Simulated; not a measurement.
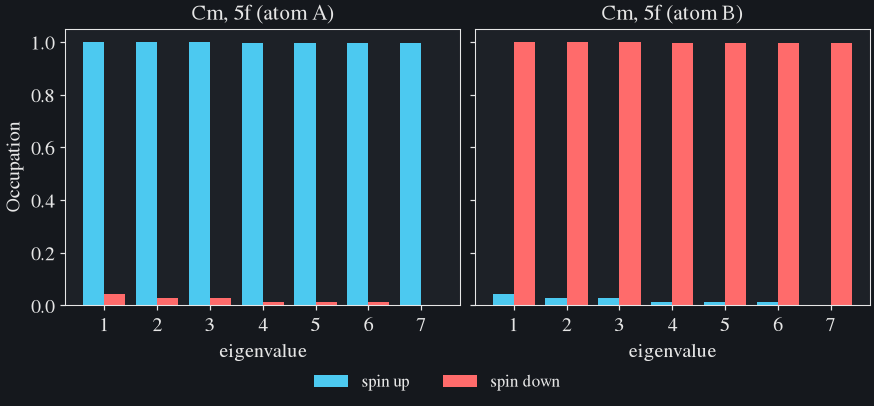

Eigenvalues of the local occupation matrix of the f shell, one panel for each unlike atom (Löwdin-orthogonalised atomic projectors).

The material is CmAgO2, space group R-3m, 8 atoms in the cell, NaFeO2 type.

DFT PBE+U, scalar-relativistic, plane waves, PAW, Ueff = 4 eV on Cm f, spin-polarised, 5×5×3 k mesh, 420 eV cutoff.

What configuration do these occupations show?

Answer. Counting eigenvalues over 0.6 as filled, Cm (atom A) has 7 filled f states (f⁷), 7 up and 0 down; the eigenvalues sum to 7.1; Cm (atom B) has 7 filled f states (f⁷), 0 up and 7 down; the eigenvalues sum to 7.1. The small eigenvalues come from mixing with neighbours' orbitals.

The run may have settled in a state above the lowest, so this need not be the ground state. The structure was built from a prototype or by substitution, so it need not be a known phase. The k mesh is coarse for this system. Spin-orbit coupling is left out, which matters for Cm.

Cost: a run of the PBE+U single point behind this (8 atoms in its input) took 18 s (wall time) on 2 threads of Arm Neoverse V1, with a peak memory of 0.83 GiB. The host was shared, and the program was a development build.
